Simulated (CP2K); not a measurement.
**C2H5GeN (SMILES C1=[N][GeH2][CH2]1): B3LYP/6-31G(d) (spherical functions)**

What is the energy change on altering one bond length of C2H5GeN at B3LYP/6-31G* (spherical functions)? 

The calculation is run with CP2K 2026.2.

9 further runs of the same task are left out: 5 that didn't finish, 4 set aside as unsound or not needed.

## 1. The structure to begin with

C2H5GeN has 9 atoms, charge 0, and is taken as a singlet. As SMILES, `C1=[N][GeH2][CH2]1`. The shape is that of a PBE0-D4/def2-TZVP optimisation.

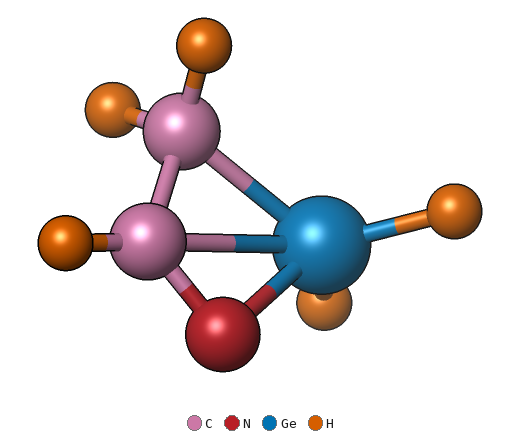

The structure, seen from a chosen angle (carbon pink, nitrogen red, germanium blue, hydrogen orange).

## 2. A single-point energy at B3LYP/6-31G(d) (spherical functions)

Input file qs.inp:

```
&GLOBAL
 PROJECT qs
 RUN_TYPE ENERGY
 PRINT_LEVEL MEDIUM
&END

&FORCE_EVAL
 METHOD QS
 &DFT
  BASIS_SET_FILE_NAME ./6_31gs.basis
  POTENTIAL_FILE_NAME POTENTIAL
  &QS
   METHOD GAPW
   EPS_DEFAULT 1.0E-10
  &END
  ! real-space grids
  &MGRID
   CUTOFF 280
   REL_CUTOFF 50
   NGRIDS 4
  &END
  ! cluster boundary conditions
  &POISSON
   PERIODIC NONE
   POISSON_SOLVER MULTIPOLE
  &END
  ! self-consistent field
  &SCF
   SCF_GUESS ATOMIC
   EPS_SCF 1.0E-07
   MAX_SCF 80
   ADDED_MOS 5
   &DIAGONALIZATION
    ALGORITHM STANDARD
   &END
   &MIXING
    METHOD DIRECT_P_MIXING
    ALPHA 0.4
   &END
  &END
  &XC
   &XC_FUNCTIONAL
    &HYB_GGA_XC_B3LYP
    &END
   &END
   &HF
    FRACTION 0.2
    &SCREENING
     EPS_SCHWARZ 1.0E-10
    &END
    &MEMORY
     MAX_MEMORY 1050
    &END
   &END
  &END
  &PRINT
   &MOMENTS
    PERIODIC F
    REFERENCE COM
    MAX_MOMENT 1
   &END
   &MO ON
    ENERGIES T
    OCCUPATION_NUMBERS T
    NDIGITS 6
    &EACH
     QS_SCF 0
    &END
    ADD_LAST NUMERIC
   &END
   &LOWDIN ON
   &END
   &HIRSHFELD OFF
   &END
  &END
 &END
 ! atoms, cell and kinds
 &SUBSYS
  &CELL
   ABC 10.5 10.2 10.6
   PERIODIC NONE
  &END
  &COORD
   C     -0.186800    -0.549700    -1.075100
   N      1.035900    -0.182500    -1.141500
   Ge     0.903900     0.560600     0.613000
   C     -0.885400    -0.197100     0.218500
   H     -0.675600    -1.079500    -1.903400
   H      1.056500     2.089100     0.684100
   H      1.776000    -0.127000     1.676700
   H     -1.720500     0.497400     0.107000
   H     -1.215600    -1.057700     0.803700
  &END
  &TOPOLOGY
   &CENTER_COORDINATES
   &END
  &END
  &KIND C
   BASIS_SET 6-31Gs
   POTENTIAL ALL
   LEBEDEV_GRID 194
   RADIAL_GRID 100
  &END
  &KIND N
   BASIS_SET 6-31Gs
   POTENTIAL ALL
   LEBEDEV_GRID 194
   RADIAL_GRID 100
  &END
  &KIND Ge
   BASIS_SET 6-31Gs
   POTENTIAL ALL
   LEBEDEV_GRID 194
   RADIAL_GRID 100
  &END
  &KIND H
   BASIS_SET 6-31Gs
   POTENTIAL ALL
   LEBEDEV_GRID 194
   RADIAL_GRID 100
  &END
 &END
&END
```

On the command line:

```bash
$ OMP_NUM_THREADS=1 cp2k.psmp -i qs.inp -o qs.out
```

The log of the run:

```text
CP2K| version string:                                       CP2K version 2026.2
[...]
 GLOBAL| Method name                                                        CP2K
[...]
 GLOBAL| Run type                                                         ENERGY
[...]
 DFT| Spin restricted Kohn-Sham (RKS) calculation                            RKS
 DFT| Multiplicity                                                             1
[...]
 DFT| Charge                                                                   0
[...]
 FUNCTIONAL| HYB_GGA_XC_B3LYP:
[...]
 QS| Method:                                                                GAPW
[...]
 QS| Density cutoff [a.u.]:                                                140.0
[...]
 QS| Relative density cutoff [a.u.]:                                        25.0
[...]
                             - Atoms:                                          9
[...]
                             - Spherical basis functions:                     84
[...]
 Number of electrons:                                                         56
[...]
     1 P_Mix/Diag. 0.40E+00    7.2     0.62575586     -2211.4828028422 -2.21E+03
[...]
    16 DIIS/Diag.  0.82E-07    1.4     0.00000002     -2210.6777891785 -2.27E-12
  *** SCF run converged in    16 steps ***
[...]
  Overlap energy of the core charge distribution:               0.00001460531286
  Self energy of the core charge distribution:               -648.01274862091407
  Core Hamiltonian energy:                                  -1723.20387278751900
  Hartree energy:                                             165.73176509905801
  Exchange-correlation energy:                                -17.95120340786380
  Hartree-Fock Exchange energy:                               -19.22065450136240
[...]
                     Mulliken Population Analysis
 #  Atom  Element  Kind  Atomic population                           Net charge
       1     C        1          5.918374                              0.081626
       2     N        2          7.361670                             -0.361670
       3     Ge       3         31.840859                              0.159141
       4     C        1          6.409165                             -0.409165
       5     H        4          0.865477                              0.134523
       6     H        4          0.972115                              0.027885
       7     H        4          0.972622                              0.027378
       8     H        4          0.829565                              0.170435
       9     H        4          0.830153                              0.169847
 # Total charge                             56.000000                  0.000000
[...]
  Dipole moment [Debye]
    X= -0.1838776E+01 Y=  0.1528136E+00 Z=  0.1652726E+01  Total=      2.4770849
 ENERGY| Total FORCE_EVAL ( QS ) energy [hartree]          -2210.677789178545027
[...]
```

Wall time 29 s (1 thread of Arm Neoverse V2, shared host); peak memory 0.65 GiB.

## 3. The distorted shape, same level

Input file molecule.inp:

```
&GLOBAL
  PROJECT_NAME molecule
  RUN_TYPE ENERGY
  PRINT_LEVEL MEDIUM
&END

&FORCE_EVAL
  METHOD Quickstep
  &DFT
    BASIS_SET_FILE_NAME ./6_31gs.basis
    POTENTIAL_FILE_NAME POTENTIAL
    CHARGE 0
    MULTIPLICITY 1
    &QS
      METHOD GAPW
      EPS_DEFAULT 1.0E-10
    &END
    &MGRID
      CUTOFF 280
      REL_CUTOFF 50
      NGRIDS 4
    &END
    &POISSON
      PERIODIC NONE
      POISSON_SOLVER MULTIPOLE
    &END
    &SCF
      SCF_GUESS ATOMIC
      EPS_SCF 1.0E-07
      MAX_SCF 100
      ADDED_MOS 10
      &DIAGONALIZATION
        ALGORITHM STANDARD
      &END
      &MIXING
        METHOD DIRECT_P_MIXING
        ALPHA 0.4
      &END
    &END
    &XC
      &XC_FUNCTIONAL
        &HYB_GGA_XC_B3LYP
        &END
      &END
      ! exact exchange
      &HF
        FRACTION 0.2
        &SCREENING
          EPS_SCHWARZ 1.0E-10
          SCREEN_ON_INITIAL_P F
        &END
        &INTERACTION_POTENTIAL
          POTENTIAL_TYPE COULOMB
        &END
        &MEMORY
          MAX_MEMORY 1050
        &END
      &END
    &END
    &PRINT
      &MOMENTS
        PERIODIC F
        REFERENCE COM
        MAX_MOMENT 1
      &END
      &MO ON
        ENERGIES T
        OCCUPATION_NUMBERS T
        NDIGITS 6
        &EACH
          QS_SCF 0
        &END
        ADD_LAST NUMERIC
      &END
      &LOWDIN ON
      &END
      &HIRSHFELD OFF
      &END
      &MO_MOLDEN ON
        NDIGITS 8
      &END
    &END
  &END
  ! atoms, cell and kinds
  &SUBSYS
    ! box in angstrom
    &CELL
      ABC [angstrom] 10.5 10.4 11
      PERIODIC NONE
    &END
    &COORD
      C      0.057617    -0.284782    -0.660921
      N      1.280317     0.082418    -0.727321
      Ge     1.148317     0.825518     1.027179
      C     -0.640983     0.067818     0.632679
      H     -0.675600    -1.079500    -1.903400
      H      1.300917     2.354018     1.098279
      H      2.020417     0.137918     2.090879
      H     -1.476083     0.762318     0.521179
      H     -0.971183    -0.792782     1.217879
    &END
    &TOPOLOGY
      &CENTER_COORDINATES
      &END
    &END
    &KIND C
      BASIS_SET 6-31Gs
      POTENTIAL ALL
      LEBEDEV_GRID 194
      RADIAL_GRID 100
    &END
    &KIND N
      BASIS_SET 6-31Gs
      POTENTIAL ALL
      LEBEDEV_GRID 194
      RADIAL_GRID 100
    &END
    &KIND Ge
      BASIS_SET 6-31Gs
      POTENTIAL ALL
      LEBEDEV_GRID 194
      RADIAL_GRID 100
    &END
    &KIND H
      BASIS_SET 6-31Gs
      POTENTIAL ALL
      LEBEDEV_GRID 194
      RADIAL_GRID 100
    &END
  &END
&END
```

On the command line:

```bash
$ OMP_NUM_THREADS=1 cp2k.psmp -i molecule.inp > molecule.out 2>&1
```

The log of the run, shortened:

```text
CP2K| version string:                                       CP2K version 2026.2
[...]
 GLOBAL| Method name                                                        CP2K
[...]
 GLOBAL| Run type                                                         ENERGY
[...]
 DFT| Spin restricted Kohn-Sham (RKS) calculation                            RKS
 DFT| Multiplicity                                                             1
[...]
 DFT| Charge                                                                   0
[...]
 FUNCTIONAL| HYB_GGA_XC_B3LYP:
[...]
 QS| Method:                                                                GAPW
[...]
 QS| Density cutoff [a.u.]:                                                140.0
[...]
 QS| Relative density cutoff [a.u.]:                                        25.0
[...]
                             - Atoms:                                          9
[...]
                             - Spherical basis functions:                     84
[...]
 Number of electrons:                                                         56
[...]
     1 P_Mix/Diag. 0.40E+00    7.2     0.62696665     -2211.3120815367 -2.21E+03
[...]
    16 DIIS/Diag.  0.41E-07    1.5     0.00000009     -2210.6092995461 -1.36E-12
  *** SCF run converged in    16 steps ***
[...]
  Overlap energy of the core charge distribution:               0.00001389287109
  Self energy of the core charge distribution:               -648.01274862091407
  Core Hamiltonian energy:                                  -1723.53549275346995
  Hartree energy:                                             166.02861754771371
  Exchange-correlation energy:                                -17.84634241866260
  Hartree-Fock Exchange energy:                               -19.18822902856655
[...]
                     Mulliken Population Analysis
 #  Atom  Element  Kind  Atomic population                           Net charge
       1     C        1          5.842276                              0.157724
       2     N        2          7.345237                             -0.345237
       3     Ge       3         31.840283                              0.159717
       4     C        1          6.400168                             -0.400168
[...]
  Dipole moment [Debye]
    X= -0.1317722E+01 Y=  0.7617917E+00 Z=  0.2630822E+01  Total=      3.0393984
 ENERGY| Total FORCE_EVAL ( QS ) energy [hartree]          -2210.609299546094007
[...]
```

Wall time 31 s (1 thread of Arm Neoverse V2, shared host); peak memory 0.7 GiB.

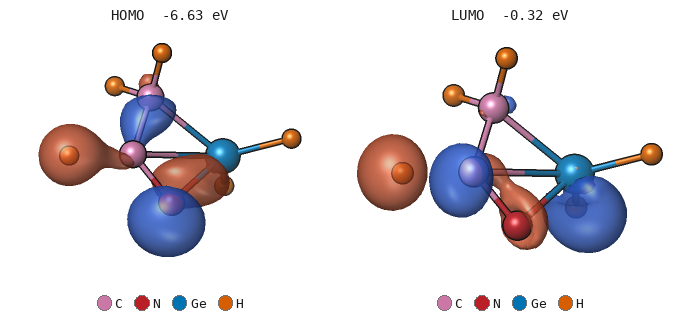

Frontier orbitals of this run, surfaces at ±0.2 Å^-3/2.

## 4. Outcome

Level: B3LYP/6-31G* (spherical functions).

| quantity | value |
| --- | --- |
| first shape: total energy | -2210.67779 Eh |
| first shape: dipole moment | 2.48 D |
| first shape: HOMO energy | -6.52 eV |
| first shape: LUMO energy | -0.12 eV |
| first shape: HOMO–LUMO gap | 6.40 eV |
| distorted shape: total energy | -2210.60930 Eh |
| distorted shape: dipole moment | 3.04 D |
| distorted shape: HOMO energy | -6.63 eV |
| distorted shape: LUMO energy | -0.32 eV |
| distorted shape: HOMO–LUMO gap | 6.31 eV |
| energy change with the C1–H5 bond stretched from 1.098 to 1.647 Å | 1.864 eV |

**Reading.** With the C1–H5 bond stretched from 1.098 to 1.647 Å the energy rises by 1.86 eV (180 kJ/mol). The first shape isn't relaxed at this level, so the change isn't measured from a minimum.
